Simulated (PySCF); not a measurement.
Run report: C5H12BNO, geometry relaxation

The run: geometry relaxation of C5H12BNO. Method and program: B3LYP-D3(BJ)/def2-SVP geometry optimisation from the GFN2-xTB point and Hessian, gas phase (PySCF 2.14.0).

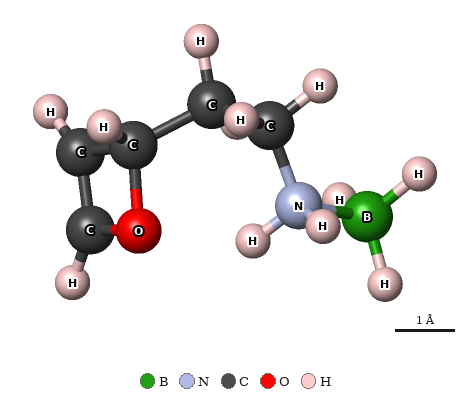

Figure 1. The structure as given in the input (ball-and-stick view, seen at a tilt). Bond lengths as drawn: B–H 1.19 Å, B–N 1.64 Å, C–C 1.33 to 1.53 Å, C–H 1.07 to 1.10 Å, C–N 1.46 Å, C–O 1.38 to 1.46 Å and H–N 1.01 to 1.02 Å.

### Key numbers

```json
{"quantity": "outcome", "value": "converged"}
{"quantity": "total energy", "value": "−352.288449 hartree"}
{"quantity": "hardware", "value": "1 CPU thread, shared host"}
{"quantity": "wall time", "value": "93 s"}
{"quantity": "peak memory", "value": "0.8 GiB"}
```

### The input
```
{"job": {"xc": "B3LYP", "basis": "def2-SVP", "kind": "refine"}, "charge": 0, "multiplicity": 1}
B     -2.413568     0.224031    -0.750652
N     -1.299528     0.903754     0.247324
C     -0.750250     0.029773     1.286546
C      0.312621    -0.887021     0.688743
C      1.602883    -0.141707     0.390558
C      2.555971    -0.766432    -0.596210
C      2.318553     0.269604    -1.399673
O      1.440403     0.942177    -0.573300
H     -2.777596     1.113388    -1.457670
H     -3.282841    -0.184173    -0.041303
H     -1.875171    -0.646077    -1.363491
H     -0.538536     1.246520    -0.338663
H     -1.775428     1.697424     0.661639
H     -0.313080     0.621786     2.100859
H     -1.571473    -0.569869     1.685297
H      0.542454    -1.701600     1.376182
H     -0.086911    -1.308714    -0.234571
H      2.062735     0.252878     1.300941
H      3.132057    -1.663825    -0.612706
H      2.604428     0.648707    -2.360970
```

The first line tells a small driver script what to run in PySCF; the rest is the geometry in Å.

Run as:
```bash
OMP_NUM_THREADS=1 python <driver script> task.json out
```

### The program's output
```
step      E/eV     max force
  0     -9586.14749   1.1784
  1     -9586.25484   0.1838
  2     -9586.25663   0.0424
  3     -9586.25695   0.0303
  4     -9586.25698   0.0078
```

### Trajectory as extended XYZ (Å, eV, eV/Å), 5 frames, from step=0 to step=4
```
20
Properties=species:S:1:pos:R:3:forces:R:3 step=0 energy=-9586.14749
B    -2.4136    0.2240   -0.7507    0.3120   0.1640   0.2610
N    -1.2995    0.9038    0.2473   -0.5320  -0.1300  -0.3810
C    -0.7503    0.0298    1.2865    0.2920  -0.4480   0.1210
C     0.3126   -0.8870    0.6887    0.0370   0.7250  -0.0900
C     1.6029   -0.1417    0.3906    0.1280  -0.8370  -0.0700
C     2.5560   -0.7664   -0.5962    0.0790  -0.1600   0.2690
C     2.3186    0.2696   -1.3997   -0.1080  -0.1530   0.4300
O     1.4404    0.9422   -0.5733   -0.6230   0.9780  -0.2100
H    -2.7776    1.1134   -1.4577   -0.1850   0.5540  -0.4270
H    -3.2828   -0.1842   -0.0413   -0.5000  -0.2360   0.4800
H    -1.8752   -0.6461   -1.3635    0.3650  -0.5050  -0.3240
H    -0.5385    1.2465   -0.3387    0.2390   0.2800  -0.0660
H    -1.7754    1.6974    0.6616    0.0050   0.3020   0.1170
H    -0.3131    0.6218    2.1009    0.0110   0.1440   0.1780
H    -1.5715   -0.5699    1.6853   -0.2150  -0.0410   0.1420
H     0.5425   -1.7016    1.3762    0.0560  -0.2720   0.2290
H    -0.0869   -1.3087   -0.2346   -0.0540  -0.2440  -0.2280
H     2.0627    0.2529    1.3009    0.1280   0.1890   0.2610
H     3.1321   -1.6638   -0.6127    0.4540  -0.6230  -0.0680
H     2.6044    0.6487   -2.3610    0.1120   0.3130  -0.6250
20
Properties=species:S:1:pos:R:3:forces:R:3 step=1 energy=-9586.25484
B    -2.4062    0.2254   -0.7668   -0.0700  -0.0110  -0.0750
N    -1.3179    0.9138    0.2308    0.1110   0.1440  -0.0270
C    -0.7510    0.0316    1.2824    0.0200   0.0180   0.0590
C     0.3154   -0.8981    0.7116    0.0230  -0.1600  -0.0540
C     1.6227   -0.1960    0.3994   -0.0040   0.0440   0.1190
C     2.5703   -0.7778   -0.6267    0.0360  -0.0700  -0.0130
C     2.2936    0.2901   -1.3898   -0.0220   0.0820  -0.0850
O     1.4128    0.9396   -0.5374    0.0350   0.0220  -0.0730
H    -2.7350    1.1143   -1.5449    0.0030  -0.0200   0.0100
H    -3.3261   -0.1427   -0.0419    0.0110  -0.0040  -0.0070
H    -1.8490   -0.7065   -1.3344   -0.0070   0.0230   0.0170
H    -0.5375    1.2959   -0.3229   -0.0670  -0.0680   0.0420
H    -1.7794    1.7139    0.6683   -0.0060  -0.0380  -0.0050
H    -0.3244    0.6477    2.0932   -0.0090  -0.0040   0.0070
H    -1.5867   -0.5501    1.6953    0.0060  -0.0070   0.0070
H     0.5244   -1.6996    1.4421   -0.0140   0.0440  -0.0450
H    -0.0749   -1.3773   -0.2004    0.0080   0.0230   0.0590
H     2.1033    0.2054    1.3095   -0.0140  -0.0150  -0.0210
H     3.1882   -1.6703   -0.6952   -0.0390   0.0540   0.0020
H     2.5450    0.7213   -2.3634    0.0010  -0.0560   0.0830
20
Properties=species:S:1:pos:R:3:forces:R:3 step=2 energy=-9586.25663
B    -2.4202    0.2394   -0.7633    0.0100  -0.0020   0.0210
N    -1.3200    0.9155    0.2426   -0.0220  -0.0010   0.0090
C    -0.7522    0.0191    1.2844   -0.0120   0.0080  -0.0040
C     0.3186   -0.8984    0.6991   -0.0070   0.0100   0.0080
C     1.6166   -0.1786    0.3904    0.0150  -0.0070   0.0390
C     2.5872   -0.7748   -0.6057   -0.0060  -0.0230   0.0140
C     2.3076    0.2677   -1.4014   -0.0040   0.0250  -0.0130
O     1.4074    0.9297   -0.5815   -0.0050   0.0010  -0.0090
H    -2.7619    1.1417   -1.5163   -0.0020   0.0150  -0.0130
H    -3.3274   -0.1530   -0.0372   -0.0050  -0.0010   0.0070
H    -1.8579   -0.6727   -1.3529    0.0060  -0.0150  -0.0080
H    -0.5445    1.2923   -0.3157    0.0110   0.0150  -0.0100
H    -1.7786    1.7117    0.6889    0.0100  -0.0090  -0.0070
H    -0.3305    0.6245    2.1055    0.0050  -0.0020   0.0000
H    -1.5861   -0.5719    1.6877   -0.0020  -0.0020  -0.0010
H     0.5386   -1.7021    1.4205    0.0020  -0.0040   0.0070
H    -0.0729   -1.3718   -0.2128    0.0060  -0.0080  -0.0100
H     2.0756    0.2527    1.2971   -0.0060  -0.0100  -0.0060
H     3.2145   -1.6602   -0.6413    0.0030  -0.0020  -0.0030
H     2.5739    0.6699   -2.3796    0.0030   0.0130  -0.0240
20
Properties=species:S:1:pos:R:3:forces:R:3 step=3 energy=-9586.25695
B    -2.4140    0.2335   -0.7676    0.0070   0.0000   0.0050
N    -1.3166    0.9150    0.2376   -0.0150  -0.0210  -0.0040
C    -0.7514    0.0238    1.2850   -0.0030  -0.0030  -0.0040
C     0.3186   -0.8997    0.7066   -0.0040   0.0120   0.0020
C     1.6198   -0.1845    0.3973   -0.0040  -0.0180  -0.0240
C     2.5764   -0.7748   -0.6166   -0.0010   0.0100   0.0010
C     2.2971    0.2800   -1.3971    0.0090  -0.0170   0.0100
O     1.4095    0.9375   -0.5602   -0.0060   0.0090   0.0010
H    -2.7447    1.1297   -1.5347    0.0020  -0.0050   0.0050
H    -3.3286   -0.1443   -0.0420    0.0030   0.0010  -0.0030
H    -1.8535   -0.6902   -1.3430   -0.0040   0.0050   0.0020
H    -0.5390    1.2903   -0.3193    0.0100   0.0080  -0.0020
H    -1.7769    1.7124    0.6788   -0.0010   0.0080   0.0040
H    -0.3288    0.6329    2.1030    0.0010   0.0010   0.0010
H    -1.5865   -0.5637    1.6910    0.0000   0.0000   0.0000
H     0.5348   -1.7004    1.4327    0.0010  -0.0020   0.0010
H    -0.0712   -1.3768   -0.2043    0.0000   0.0010  -0.0010
H     2.0889    0.2312    1.3049    0.0060   0.0090   0.0120
H     3.1972   -1.6638   -0.6695    0.0040  -0.0040  -0.0020
H     2.5566    0.6924   -2.3735   -0.0030   0.0060  -0.0040
20
Properties=species:S:1:pos:R:3:forces:R:3 step=4 energy=-9586.25698
B    -2.4141    0.2342   -0.7664   -0.0020   0.0010  -0.0030
N    -1.3176    0.9153    0.2383    0.0060   0.0050   0.0000
C    -0.7520    0.0233    1.2847    0.0020  -0.0010   0.0010
C     0.3180   -0.8994    0.7054    0.0010  -0.0020  -0.0020
C     1.6191   -0.1845    0.3956    0.0000   0.0020   0.0040
C     2.5784   -0.7751   -0.6152    0.0020  -0.0040   0.0000
C     2.2993    0.2780   -1.3978   -0.0030   0.0040  -0.0030
O     1.4088    0.9357   -0.5639   -0.0010   0.0020  -0.0010
H    -2.7464    1.1306   -1.5322    0.0000  -0.0010   0.0000
H    -3.3280   -0.1453   -0.0411    0.0000   0.0000   0.0000
H    -1.8539   -0.6883   -1.3434    0.0000   0.0000   0.0010
H    -0.5396    1.2925   -0.3177   -0.0040  -0.0040   0.0010
H    -1.7777    1.7124    0.6806   -0.0010  -0.0010   0.0000
H    -0.3293    0.6317    2.1032    0.0000   0.0000   0.0000
H    -1.5870   -0.5647    1.6901    0.0000   0.0000   0.0000
H     0.5345   -1.7005    1.4312    0.0000   0.0000  -0.0010
H    -0.0720   -1.3763   -0.2055    0.0000   0.0000   0.0010
H     2.0869    0.2342    1.3032    0.0000  -0.0010   0.0000
H     3.2011   -1.6632   -0.6657    0.0000   0.0000   0.0000
H     2.5593    0.6900   -2.3745    0.0010  -0.0010   0.0010
```

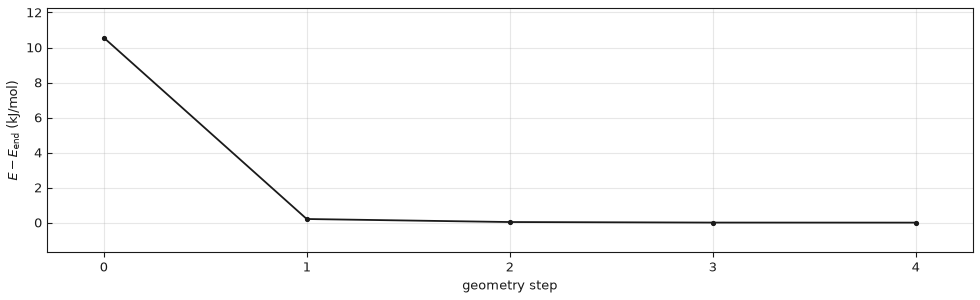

Figure 2. Progress of the relaxation, step by step (steps are counted from 0).

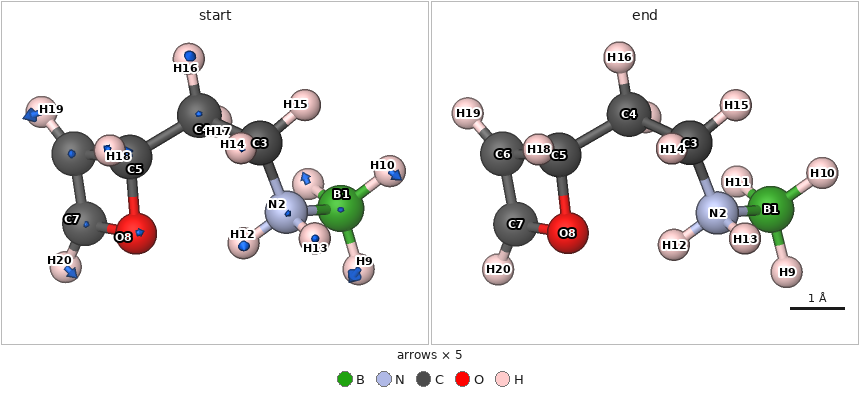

Figure 3. Before (left) and after (right) the relaxation, at one scale (ball-and-stick view, seen at a tilt). The blue arrows give the displacements, magnified 5 times. H19 moves most after the best rigid fit: 0.087 Å. Largest moves by element: H 0.087 Å, C 0.046 Å, O 0.034 Å, N 0.023 Å, B 0.019 Å. Among the contacts that change: B1–H10 1.194 → 1.227 Å, B1–H11 1.193 → 1.224 Å, C5–O8 1.460 → 1.490 Å, N2–C3 1.465 → 1.487 Å. Among the angles that change: C4–C5–C6 117.5° → 119.8°, C4–C5–O8 113.5° → 111.4°, B1–N2–H13 104.7° → 106.8°. The energy falls by 10.6 kJ/mol in 4 geometry steps. The largest force component goes from 0.98 to 0.006 eV/Å. (Atoms are counted from 1 in the order of the input.)

Hardware used: one thread of Arm Neoverse V2. The machine was shared with other jobs.
